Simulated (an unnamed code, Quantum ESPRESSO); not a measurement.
# 1T-NbSSe, 1 layer: response to a perpendicular field, part 4 of 6

How does 1T-NbSSe, 1 layer respond to a gate-like field without added charge?

Quantum ESPRESSO 7.5; plane-wave DFT, LDA, GBRV ultrasoft pseudopotentials; geometry and cross-check by the unnamed code with PAW datasets.

So far. Step 6 (SCF with pw.x: field 0.1 V/Å): The dipole goes from -0.0220 to 0.0077 e Å, 0.2975 e Å per V/Å. Step 7 (Electrostatic potential): The slope in the vacuum is 0.100 eV/Å for an applied 0.10 V/Å, as it should be.

### 8. Ground state: field 0.2 V/Å

Contents of f2.in:

```
&control
  prefix = 'f2'
  outdir = './out'
  pseudo_dir = './pseudo'
  calculation = 'scf'
  tprnfor = .true.
  tefield = .true.
  dipfield = .true.
/
&system
  ibrav = 0
  nat = 3
  ntyp = 3
  ecutwfc = 40
  ecutrho = 200
  occupations = 'smearing'
  smearing = 'fd'
  degauss = 0.004
  edir = 3
  emaxpos = 0.97
  eopreg = 0.04
  eamp = 0.00388938
/
&electrons
  conv_thr = 1e-09
  mixing_beta = 0.4
  electron_maxstep = 120
  mixing_mode = 'plain'
  startingpot = 'file'
/
ATOMIC_SPECIES
  Se  78.9710  se_lda_v1.uspp.F.UPF
  Nb  92.9064  nb_lda_v1.uspp.F.UPF
  S   32.0600  s_lda_v1.4.uspp.F.UPF
CELL_PARAMETERS angstrom
  3.43812168898801 0.00000000000000 0.00000000000000
  -1.71906084449401 2.97750072396588 -0.00000000000000
  0.00000000000000 0.00000000000000 20.46277376840000
ATOMIC_POSITIONS crystal
  Se  0.666666666667 0.333333333333 0.421952256277
  Nb  -0.000000000000 0.000000000000 0.505326077784
  S   0.333333333333 0.666666666667 0.578270090139
K_POINTS automatic
  12 12 1 0 0 0
```

Launch:

```
$ cp -r out/f0.save out/f2.save
$ OMP_NUM_THREADS=1 mpirun -n 4 pw.x -nk 4 -in f2.in > f2.out
```

Log:

```text
[banner, memory and clock lines left out]
Program PWSCF v.7.5 starts
[...]
number of electrons       =        25.00
     number of Kohn-Sham states=           17
     kinetic-energy cutoff     =      40.0000  Ry
     charge density cutoff     =     200.0000  Ry
[...]
number of k points=    74  Fermi-Dirac smearing, width (Ry)=  0.0040
[...]
Dense  grid:    67717 G-vectors     FFT dimensions: (  30,  30, 180)
[...]
The initial density is read from file :
[...]
negative rho (up, down):  2.901E-03 0.000E+00
[...]
Starting wfcs are   21 randomized atomic wfcs
[...]
negative rho (up, down):  2.889E-03 0.000E+00
[...]
estimated scf accuracy    <       0.04325115 Ry
[...]
negative rho (up, down):  2.897E-03 0.000E+00
[...]
estimated scf accuracy    <       0.59428274 Ry
[...]
negative rho (up, down):  2.892E-03 0.000E+00
[...]
estimated scf accuracy    <       0.00213317 Ry
[...]
negative rho (up, down):  2.892E-03 0.000E+00
[...]
estimated scf accuracy    <       0.00005531 Ry
[...]
negative rho (up, down):  2.894E-03 0.000E+00
[...]
estimated scf accuracy    <       0.00000378 Ry
[...]
negative rho (up, down):  2.894E-03 0.000E+00
[...]
estimated scf accuracy    <       0.00000074 Ry
[...]
negative rho (up, down):  2.894E-03 0.000E+00
[...]
estimated scf accuracy    <       0.00000014 Ry
[...]
negative rho (up, down):  2.894E-03 0.000E+00
[...]
estimated scf accuracy    <       0.00000004 Ry
[...]
negative rho (up, down):  2.894E-03 0.000E+00
[...]
estimated scf accuracy    <          1.3E-09 Ry
[...]
negative rho (up, down):  2.894E-03 0.000E+00
[...]
Computed dipole along edir(3) :
        Dipole                0.0709 Ry au,          0.1802 Debye
        Dipole field          0.0006 Ry au,
        E field amplitude [Ha a.u.]:  3.8894E-03
        Potential amp.        0.2420 Ry
        Total length         37.1223 bohr
[...]
the Fermi energy is    -0.9075 ev
!    total energy              =    -185.56862635 Ry
     estimated scf accuracy    <          8.2E-11 Ry
     smearing contrib. (-TS)   =      -0.00140866 Ry
     internal energy E=F+TS    =    -185.56721769 Ry
[...]
one-electron contribution =    -897.49845545 Ry
     hartree contribution      =     449.00277986 Ry
     xc contribution           =     -55.95442681 Ry
     ewald contribution        =     318.88339142 Ry
     electric field correction =      -0.00050671 Ry
     convergence has been achieved in  10 iterations
     negative rho (up, down):  2.894E-03 0.000E+00
[...]
Total force =     0.031671     Total SCF correction =     0.000042
[...]
```

Numbers from this step:

```
free energy             : -2524.7898 eV
energy at zero smearing : -2524.7802 eV
Fermi energy            : -0.9075 eV
dipole along the normal : 0.03752 e·Å
```

The dipole goes from -0.0220 to 0.0375 e Å, 0.2977 e Å per V/Å.

### 9. Potential by pp.x

Contents of f2.pot.in:

```
&inputpp
  prefix = 'f2'
  outdir = './out'
  filplot = 'f2.pot.dat'
  plot_num = 11
/
```

Launch:

```
$ OMP_NUM_THREADS=1 mpirun -n 4 pp.x -in f2.pot.in > f2.pot.out
```

This step gave:

```
slope of the potential above                                          : 0.2000 eV/Å
upper vacuum line continued to the top atoms, over the Fermi level    : 5.336 eV
slope of the potential below                                          : 0.2000 eV/Å
lower vacuum line continued to the bottom atoms, over the Fermi level : 5.359 eV
```

The slope in the vacuum is 0.200 eV/Å for an applied 0.20 V/Å, as it should be.

### 10. Band structure: field 0.2 V/Å

Contents of f2.bands.in:

```
&control
  prefix = 'f2.bands'
  outdir = './out'
  pseudo_dir = './pseudo'
  calculation = 'bands'
  tefield = .true.
  dipfield = .true.
/
&system
  ibrav = 0
  nat = 3
  ntyp = 3
  ecutwfc = 40
  ecutrho = 200
  occupations = 'smearing'
  smearing = 'fd'
  degauss = 0.004
  edir = 3
  emaxpos = 0.97
  eopreg = 0.04
  eamp = 0.00388938
  nbnd = 18
/
&electrons
  conv_thr = 1e-07
  mixing_beta = 0.4
  electron_maxstep = 120
  mixing_mode = 'local-TF'
/
ATOMIC_SPECIES
  Se  78.9710  se_lda_v1.uspp.F.UPF
  Nb  92.9064  nb_lda_v1.uspp.F.UPF
  S   32.0600  s_lda_v1.4.uspp.F.UPF
CELL_PARAMETERS angstrom
  3.43812168898801 0.00000000000000 0.00000000000000
  -1.71906084449401 2.97750072396588 -0.00000000000000
  0.00000000000000 0.00000000000000 20.46277376840000
ATOMIC_POSITIONS crystal
  Se  0.666666666667 0.333333333333 0.421952256277
  Nb  -0.000000000000 0.000000000000 0.505326077784
  S   0.333333333333 0.666666666667 0.578270090139
K_POINTS crystal_b
4
  0.0000000000 0.0000000000 0.0000000000 14
  0.5000000000 0.0000000000 0.0000000000 14
  0.3333333333 0.3333333333 0.0000000000 14
  0.0000000000 0.0000000000 0.0000000000 1
```

Launch:

```
$ cp -r out/f2.save out/f2.bands.save
$ cp out/f2.xml out/f2.bands.xml
$ OMP_NUM_THREADS=1 mpirun -n 4 pw.x -nk 4 -in f2.bands.in > f2.bands.out
```

Log:

```text
[banner, memory and clock lines left out]
Program PWSCF v.7.5 starts
[citation notice left out]

[...]
bravais-lattice index     =            0
     lattice parameter (alat)  =       6.4971  a.u.
     unit-cell volume          =    1413.6250 (a.u.)^3
     number of atoms/cell      =            3
     number of atomic types    =            3
     number of electrons       =        25.00
     number of Kohn-Sham states=           18
     kinetic-energy cutoff     =      40.0000  Ry
     charge density cutoff     =     200.0000  Ry
     Exchange-correlation=  SLA  PZ   NOGX NOGC
                           (   1   1   0   0   0   0   0)

[...]
PseudoPot. # 1 for Se read from file:
     ./pseudo/se_lda_v1.uspp.F.UPF
     Pseudo is Ultrasoft + core correction, Zval =  6.0
     Generated by new atomic code, or converted to UPF format
     Using radial grid of  877 points,  6 beta functions with:
                l(1) =   0
                l(2) =   0
                l(3) =   1
                l(4) =   1
                l(5) =   2
                l(6) =   2
     Q(r) pseudized with  8 coefficients,  rinner =    1.300   1.300   1.300
                                                       1.300   1.300

     PseudoPot. # 2 for Nb read from file:
     ./pseudo/nb_lda_v1.uspp.F.UPF
     Pseudo is Ultrasoft + core correction, Zval = 13.0
     Generated by new atomic code, or converted to UPF format
     Using radial grid of  887 points,  6 beta functions with:
                l(1) =   0
                l(2) =   0
                l(3) =   1
                l(4) =   1
                l(5) =   2
                l(6) =   2
     Q(r) pseudized with  6 coefficients,  rinner =    1.000   1.000   1.000
                                                       1.000   1.000

     PseudoPot. # 3 for S  read from file:
     ./pseudo/s_lda_v1.4.uspp.F.UPF
     Pseudo is Ultrasoft + core correction, Zval =  6.0
     Generated by new atomic code, or converted to UPF format
     Using radial grid of  907 points,  6 beta functions with:
                l(1) =   0
                l(2) =   0
                l(3) =   1
                l(4) =   1
                l(5) =   2
                l(6) =   2
     Q(r) pseudized with  8 coefficients,  rinner =    1.300   1.300   1.300
                                                       1.300   1.300

     atomic species   valence    mass     pseudopotential
     Se                6.00    78.97100     Se( 1.00)
     Nb               13.00    92.90640     Nb( 1.00)
     S                 6.00    32.06000     S ( 1.00)

     No symmetry found

[...]
number of k points=    43  Fermi-Dirac smearing, width (Ry)=  0.0040
[...]
Dense  grid:    67717 G-vectors     FFT dimensions: (  30,  30, 180)

     Smooth grid:    48185 G-vectors     FFT dimensions: (  27,  27, 160)

     The potential is recalculated from file :
     ./out/f2.bands.save/charge-density

     negative rho (up, down):  2.894E-03 0.000E+00

     Adding external electric field

     Computed dipole along edir(3) :
        Dipole                0.0709 Ry au,          0.1802 Debye
        Dipole field          0.0006 Ry au,

        E field amplitude [Ha a.u.]:  3.8894E-03
        Potential amp.        0.2420 Ry
        Total length         37.1223 bohr

     Starting wfcs are   21 randomized atomic wfcs

     Band Structure Calculation
     Davidson diagonalization with overlap

     ethr =  4.00E-10,  avg # of iterations = 65.7

     End of band structure calculation

          k = 0.0000 0.0000 0.0000 (  6125 PWs)   bands (ev):

   -56.4587 -32.5495 -32.4897 -32.4897 -14.9870 -13.8755  -6.3130  -4.2190
    -4.2190  -3.2319  -0.9952  -0.9952  -0.9256  -0.9256  -0.6128   2.8007
     2.8007   2.8324

          k = 0.0357 0.0206 0.0000 (  6109 PWs)   bands (ev):

   -56.4584 -32.5488 -32.4933 -32.4905 -14.9714 -13.8716  -6.2916  -4.2964
    -4.2106  -3.1627  -1.3186  -1.2351  -0.7970  -0.6847  -0.5059   2.6995
     2.7898   2.8681

[...]
```

Band numbers count within the set of bands kept for display. The electronic bands at the labelled points (eV, zero at the Fermi level; # counts the bands kept):

| point | #3 | #4 | #5 | #6 | #7 | #8 | #9 | #10 |
| --- | --- | --- | --- | --- | --- | --- | --- | --- |
| Γ | -3.31 | -2.32 | -0.09 | -0.09 | -0.02 | -0.02 | 0.29 | 3.71 |
| M | -3.85 | -3.38 | -2.38 | -1.34 | -0.95 | 1.75 | 2.33 | 3.96 |
| K | -4.53 | -3.17 | -3.15 | -3.02 | 1.21 | 1.27 | 1.29 | 3.64 |
| Γ | -3.31 | -2.32 | -0.09 | -0.09 | -0.02 | -0.02 | 0.29 | 3.71 |

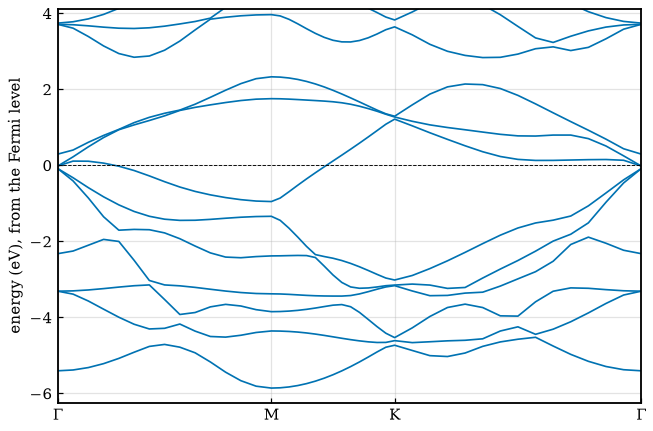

Electronic bands along the path.

Upper empty bands that drop with the field can be states of the vacuum, held by the sawtooth; they depend on the cell's width.

### 11. Self-consistent run: field 0.3 V/Å

f3.in is the input of step 8 with these lines changed:

```diff
@@ -1,3 +1,3 @@
 &control
-  prefix = 'f2'
+  prefix = 'f3'
   outdir = './out'
@@ -21,3 +21,3 @@
   eopreg = 0.04
-  eamp = 0.00388938
+  eamp = 0.00583407
 /
```

Launch:

```
$ cp -r out/f0.save out/f3.save
$ OMP_NUM_THREADS=1 mpirun -n 4 pw.x -nk 4 -in f3.in > f3.out
```

Log:

```text
[banner, memory and clock lines left out]
Program PWSCF v.7.5 starts
[...]
number of electrons       =        25.00
     number of Kohn-Sham states=           17
     kinetic-energy cutoff     =      40.0000  Ry
     charge density cutoff     =     200.0000  Ry
[...]
number of k points=    74  Fermi-Dirac smearing, width (Ry)=  0.0040
[...]
Dense  grid:    67717 G-vectors     FFT dimensions: (  30,  30, 180)
[...]
The initial density is read from file :
[...]
negative rho (up, down):  2.901E-03 0.000E+00
[...]
Starting wfcs are   21 randomized atomic wfcs
[...]
negative rho (up, down):  2.876E-03 0.000E+00
[...]
estimated scf accuracy    <       0.09696616 Ry
[...]
negative rho (up, down):  2.886E-03 0.000E+00
[...]
estimated scf accuracy    <       1.38680134 Ry
[...]
negative rho (up, down):  2.878E-03 0.000E+00
[...]
estimated scf accuracy    <       0.00735896 Ry
[...]
negative rho (up, down):  2.879E-03 0.000E+00
[...]
estimated scf accuracy    <       0.00035189 Ry
[...]
negative rho (up, down):  2.885E-03 0.000E+00
[...]
estimated scf accuracy    <       0.00002077 Ry
[...]
negative rho (up, down):  2.886E-03 0.000E+00
[...]
estimated scf accuracy    <       0.00000383 Ry
[...]
negative rho (up, down):  2.887E-03 0.000E+00
[...]
estimated scf accuracy    <       0.00000061 Ry
[...]
negative rho (up, down):  2.888E-03 0.000E+00
[...]
estimated scf accuracy    <       0.00000024 Ry
[...]
negative rho (up, down):  2.888E-03 0.000E+00
[...]
estimated scf accuracy    <          6.6E-09 Ry
[...]
negative rho (up, down):  2.888E-03 0.000E+00
[...]
estimated scf accuracy    <          5.4E-09 Ry
[...]
negative rho (up, down):  2.888E-03 0.000E+00
[...]
Computed dipole along edir(3) :
        Dipole                0.1272 Ry au,          0.3232 Debye
        Dipole field          0.0011 Ry au,
        E field amplitude [Ha a.u.]:  5.8341E-03
        Potential amp.        0.3492 Ry
        Total length         37.1223 bohr
[...]
the Fermi energy is    -0.8983 ev
!    total energy              =    -185.56901169 Ry
     estimated scf accuracy    <          7.4E-10 Ry
     smearing contrib. (-TS)   =      -0.00141440 Ry
     internal energy E=F+TS    =    -185.56759729 Ry
[...]
one-electron contribution =    -897.47732238 Ry
     hartree contribution      =     448.98183881 Ry
     xc contribution           =     -55.95416523 Ry
     ewald contribution        =     318.88339142 Ry
     electric field correction =      -0.00133991 Ry
     convergence has been achieved in  11 iterations
     negative rho (up, down):  2.888E-03 0.000E+00
[...]
Total force =     0.031752     Total SCF correction =     0.000166
[...]
```

Numbers from this step:

```
free energy             : -2524.7950 eV
energy at zero smearing : -2524.7854 eV
Fermi energy            : -0.8983 eV
dipole along the normal : 0.06729 e·Å
```

The dipole goes from -0.0220 to 0.0673 e Å, 0.2977 e Å per V/Å.

### 12. Potential by pp.x

Contents of f3.pot.in:

```
&inputpp
  prefix = 'f3'
  outdir = './out'
  filplot = 'f3.pot.dat'
  plot_num = 11
/
```

Launch:

```
$ OMP_NUM_THREADS=1 mpirun -n 4 pp.x -in f3.pot.in > f3.pot.out
```

Read from the output:

| Property | Result |
| --- | --- |
| slope of the potential above | 0.3000 eV/Å |
| upper vacuum line continued to the top atoms, over the Fermi level | 5.242 eV |
| slope of the potential below | 0.3000 eV/Å |
| lower vacuum line continued to the bottom atoms, over the Fermi level | 5.472 eV |

The slope in the vacuum is 0.300 eV/Å for an applied 0.30 V/Å, as it should be.

Each curve counts from the Fermi level of its own run.

The potential energy (potential at 0 V/Å) oscillates, so the rows of the table below give means over windows of 2.5 Å about each position, cut where the curve ends. Its maxima inside the range that stand out by 2 % of the span (Å: eV): 9.4: -4.48, 11.1: -6.35. Its minima: 8.6: -14.9, 10.3: -23.8, 11.8: -11.4.

The runs together. The potential energy by z; means over each step:

| z (Å) | potential at 0 V/Å (eV) | potential at 0.1 V/Å (eV) | potential at 0.2 V/Å (eV) | potential at 0.3 V/Å (eV) |
| --- | --- | --- | --- | --- |
| 0.0 | 5.15 | 4.49 | 3.83 | 3.18 |
| 2.5 | 5.14 | 4.63 | 4.13 | 3.63 |
| 5.0 | 5.13 | 4.88 | 4.63 | 4.38 |
| 7.5 | -0.525 | -0.571 | -0.616 | -0.661 |
| 10.0 | -12.6 | -12.6 | -12.6 | -12.6 |
| 12.5 | -1.78 | -1.76 | -1.73 | -1.70 |
| 15.0 | 5.52 | 5.74 | 5.96 | 6.18 |
| 17.5 | 5.53 | 6.00 | 6.47 | 6.94 |
| 20.0 | 5.49 | 6.02 | 6.55 | 7.08 |

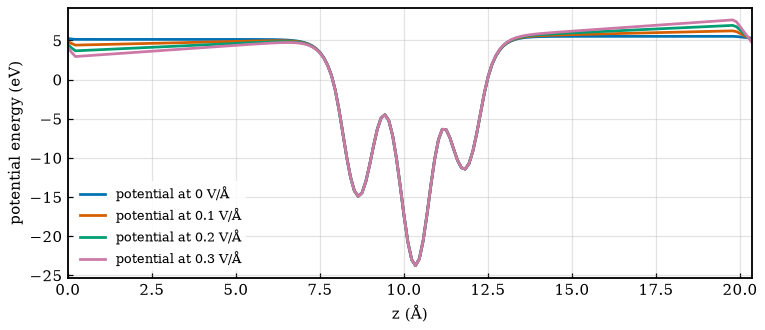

Potential energy against z.

### 13. Band structure: field 0.3 V/Å

f3.bands.in is the input of step 10 with these lines changed:

```diff
@@ -1,3 +1,3 @@
 &control
-  prefix = 'f2.bands'
+  prefix = 'f3.bands'
   outdir = './out'
@@ -20,3 +20,3 @@
   eopreg = 0.04
-  eamp = 0.00388938
+  eamp = 0.00583407
   nbnd = 18
```

Launch:

```
$ cp -r out/f3.save out/f3.bands.save
$ cp out/f3.xml out/f3.bands.xml
$ OMP_NUM_THREADS=1 mpirun -n 4 pw.x -nk 4 -in f3.bands.in > f3.bands.out
```

Log:

```text
[banner, memory and clock lines left out]
Program PWSCF v.7.5 starts
[citation notice left out]

[...]
bravais-lattice index     =            0
     lattice parameter (alat)  =       6.4971  a.u.
     unit-cell volume          =    1413.6250 (a.u.)^3
     number of atoms/cell      =            3
     number of atomic types    =            3
     number of electrons       =        25.00
     number of Kohn-Sham states=           18
     kinetic-energy cutoff     =      40.0000  Ry
     charge density cutoff     =     200.0000  Ry
     Exchange-correlation=  SLA  PZ   NOGX NOGC
                           (   1   1   0   0   0   0   0)

[...]
PseudoPot. # 1 for Se read from file:
     ./pseudo/se_lda_v1.uspp.F.UPF
     Pseudo is Ultrasoft + core correction, Zval =  6.0
     Generated by new atomic code, or converted to UPF format
     Using radial grid of  877 points,  6 beta functions with:
                l(1) =   0
                l(2) =   0
                l(3) =   1
                l(4) =   1
                l(5) =   2
                l(6) =   2
     Q(r) pseudized with  8 coefficients,  rinner =    1.300   1.300   1.300
                                                       1.300   1.300

     PseudoPot. # 2 for Nb read from file:
     ./pseudo/nb_lda_v1.uspp.F.UPF
     Pseudo is Ultrasoft + core correction, Zval = 13.0
     Generated by new atomic code, or converted to UPF format
     Using radial grid of  887 points,  6 beta functions with:
                l(1) =   0
                l(2) =   0
                l(3) =   1
                l(4) =   1
                l(5) =   2
                l(6) =   2
     Q(r) pseudized with  6 coefficients,  rinner =    1.000   1.000   1.000
                                                       1.000   1.000

     PseudoPot. # 3 for S  read from file:
     ./pseudo/s_lda_v1.4.uspp.F.UPF
     Pseudo is Ultrasoft + core correction, Zval =  6.0
     Generated by new atomic code, or converted to UPF format
     Using radial grid of  907 points,  6 beta functions with:
                l(1) =   0
                l(2) =   0
                l(3) =   1
                l(4) =   1
                l(5) =   2
                l(6) =   2
     Q(r) pseudized with  8 coefficients,  rinner =    1.300   1.300   1.300
                                                       1.300   1.300

     atomic species   valence    mass     pseudopotential
     Se                6.00    78.97100     Se( 1.00)
     Nb               13.00    92.90640     Nb( 1.00)
     S                 6.00    32.06000     S ( 1.00)

     No symmetry found

[...]
number of k points=    43  Fermi-Dirac smearing, width (Ry)=  0.0040
[...]
Dense  grid:    67717 G-vectors     FFT dimensions: (  30,  30, 180)

     Smooth grid:    48185 G-vectors     FFT dimensions: (  27,  27, 160)

     The potential is recalculated from file :
     ./out/f3.bands.save/charge-density

     negative rho (up, down):  2.888E-03 0.000E+00

     Adding external electric field

     Computed dipole along edir(3) :
        Dipole                0.1272 Ry au,          0.3232 Debye
        Dipole field          0.0011 Ry au,

        E field amplitude [Ha a.u.]:  5.8341E-03
        Potential amp.        0.3492 Ry
        Total length         37.1223 bohr

     Starting wfcs are   21 randomized atomic wfcs

     Band Structure Calculation
     Davidson diagonalization with overlap

     ethr =  4.00E-10,  avg # of iterations = 64.9

     End of band structure calculation

          k = 0.0000 0.0000 0.0000 (  6125 PWs)   bands (ev):

   -56.4512 -32.5420 -32.4821 -32.4821 -14.9822 -13.8639  -6.3038  -4.2094
    -4.2094  -3.2290  -0.9874  -0.9874  -0.9183  -0.9183  -0.6009   2.4589
     2.8089   2.8089

          k = 0.0357 0.0206 0.0000 (  6109 PWs)   bands (ev):

   -56.4509 -32.5412 -32.4857 -32.4829 -14.9666 -13.8600  -6.2825  -4.2870
    -4.2009  -3.1595  -1.3112  -1.2276  -0.7884  -0.6772  -0.4952   2.4778
     2.7205   2.7979

[...]
```

Band numbers count within the set of bands kept for display. The electronic bands at the labelled points (eV, zero at the Fermi level; # counts the bands kept):

| point | #3 | #4 | #5 | #6 | #7 | #8 | #9 | #10 |
| --- | --- | --- | --- | --- | --- | --- | --- | --- |
| Γ | -3.31 | -2.33 | -0.09 | -0.09 | -0.02 | -0.02 | 0.30 | 3.36 |
| M | -3.85 | -3.38 | -2.39 | -1.34 | -0.95 | 1.75 | 2.33 | 3.96 |
| K | -4.53 | -3.16 | -3.16 | -3.02 | 1.21 | 1.27 | 1.29 | 3.64 |
| Γ | -3.31 | -2.33 | -0.09 | -0.09 | -0.02 | -0.02 | 0.30 | 3.36 |

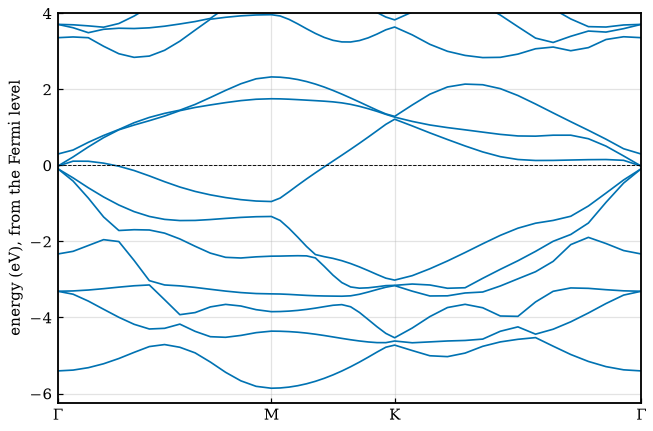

Electronic bands along the path.

Upper empty bands that drop with the field can be states of the vacuum, held by the sawtooth; they depend on the cell's width.

(Continued in part 5 of 6.)

[Logs are printed without paths, hosts, clocks, repeated set-up lines and the standing remarks that a program may print on its own settings, such as how far it seeks lower states.]

[Hosts, paths, dates, database ids (printed as entryN), source tags and the programs' standing remarks are cut or masked in the printed files.]

[Maps of the electrostatic potential energy from the unnamed code leave out the sawtooth potential of an applied field or a dipole correction, so their vacuum need not be flat; planar profiles and work functions include it.]
